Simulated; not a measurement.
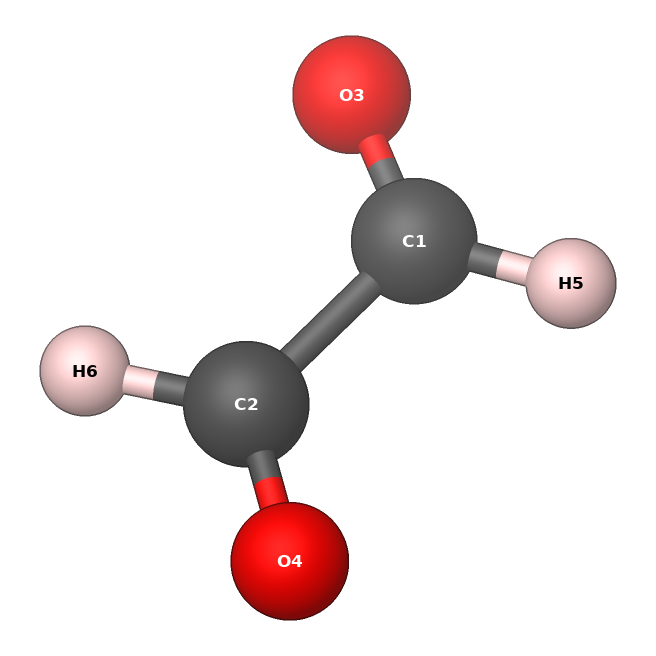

Source: calculation with the program.

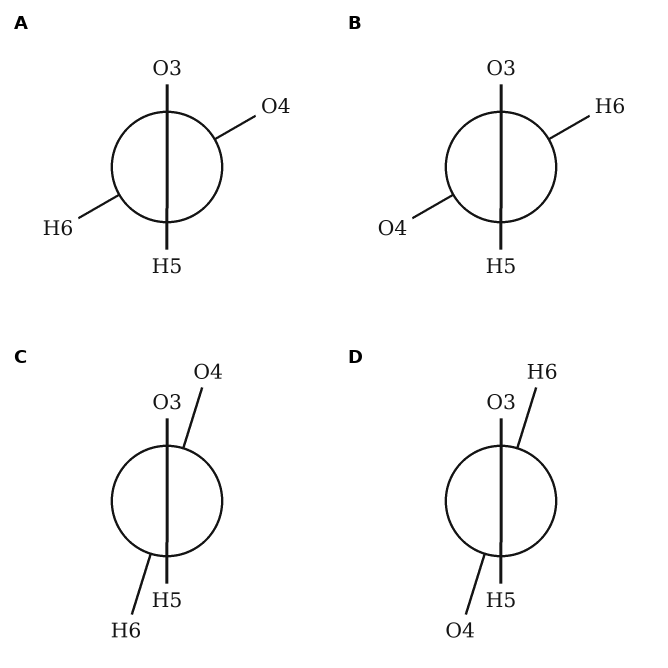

Distant atoms are faded towards the background colour. Bonds that would overlap in a projection are set slightly apart. The species has charge +1 and is a spin doublet. Geometry: a fixed input geometry, not necessarily a minimum.

Which Newman projection shows the view along C1–C2, with C1 in front?

D. The torsion angle O3–C1–C2–O4 is 180°, antiperiplanar (anti).
